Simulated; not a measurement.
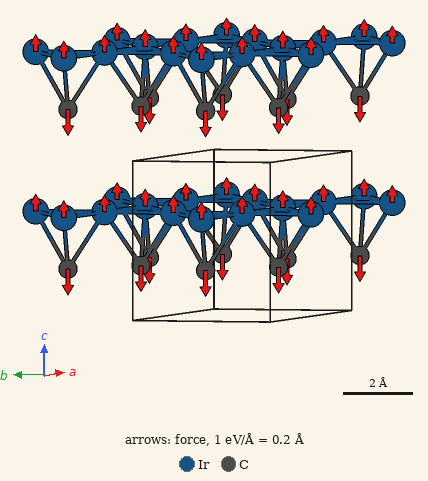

Starting geometry of solid Ir$_{3}$C$_{2}$ (built on the random type) (coarse preliminary run) with the computed forces as red arrows. A ball-and-stick model of the cell of the calculation, repeated 2 × 2 × 2 with one cell outlined, seen from a free direction.

Case: random cell with space group P6mm (No. 183).

Level of theory: DFT PBE, scalar-relativistic, plane waves, PAW.

Input
```yaml
crystal:
  lattice:
    - [4.0138967965, 0.0, 0.0]
    - [-2.0069483982, 3.4761365939, 0.0]
    - [0.0, 0.0, 4.6530088344]
  atoms:
    - { symbol: Ir, position: [0.5, 0.0, 0.6394751757] }
    - { symbol: Ir, position: [0.0, 0.5, 0.6394751757] }
    - { symbol: Ir, position: [0.5, 0.5, 0.6394751757] }
    - { symbol: C, position: [0.6666666667, 0.3333333333, 0.2929213859] }
    - { symbol: C, position: [0.3333333333, 0.6666666667, 0.2929213859] }
basis:
  ecutwfc: 420
kpoints:
  mp_grid: { grid: [6, 6, 4] }
hamiltonian:
  xc: pbe
scf:
  occupations: { method: gaussian, width: 0.1 }
  lower_state_search: "off"
output:
  forces: true
  stress: true
  eigenvalues: true
relax:
  adjacent_minimum: "off"
  f_tol: 0.04
  max_steps: 70
  cell: { stress_tol: 0.4 }
```

Run as
```bash
dft run input.yaml --threads 1 --pin off --max-ram 2560MiB --backend cpu --events-out ev --progress --plain --runs-dir out
```

What follows when this structure is relaxed?

It isn't relaxed: the largest force vector, on C atoms, is 3.91 eV/Å. The atoms end up moving mostly along the starting forces (cosine between the two patterns 1.00). The largest moves relative to the cell, 0.25 Å, are those of C4 and C5. C4 goes along −c. Largest moves by element: C 0.25 Å, Ir 0.17 Å. The volume changes by +14.0 %, with a = b 4.014 → 5.581 Å (+39.0 %), c 4.653 → 2.743 Å (−41.0 %). Near-neighbour distances that change, for instance: Ir1–Ir1 4.653 → 2.743 Å, Ir1–C4 3.254 → 2.116 Å, Ir1–Ir2 2.007 → 2.790 Å, Ir1–C4 (another image) 1.986 → 2.116 Å. New near contacts form: Ir1–C4 (3.25 → 2.12 Å), Ir1–C5 (3.25 → 2.12 Å), Ir2–C4 (3.25 → 2.12 Å), Ir2–C5 (3.25 → 2.12 Å). Bond angles that change, for instance: C4–Ir1–C5 71.4° → 99.2°, Ir1–C4–Ir2 60.7° → 82.5°, Ir2–Ir1–C4 120.4° → 131.3°. The space group (tolerance 0.01 Å) goes from P6mm (No. 183) to P6/mmm (No. 191). The energy falls by 6574 meV per atom in 18 accepted moves (23 points after the start). The largest force component goes from 3.9 to under 0.0001 eV/Å. The pressure goes from 240.25 to −0.02 GPa. The line search rejected the trial steps at points 13, 19 of the run, counted from 0. At 3 points the geometry stayed and the basis and grid were re-selected for the new cell (energy shift of 277 meV per atom at most each time).

Cost: the PBE cell relaxation behind this (5 atoms in its input) took 2.2 min (wall time) on one thread of Arm Neoverse V1, with a peak memory of 0.32 GiB. The host was shared with other jobs. The program was a development build.
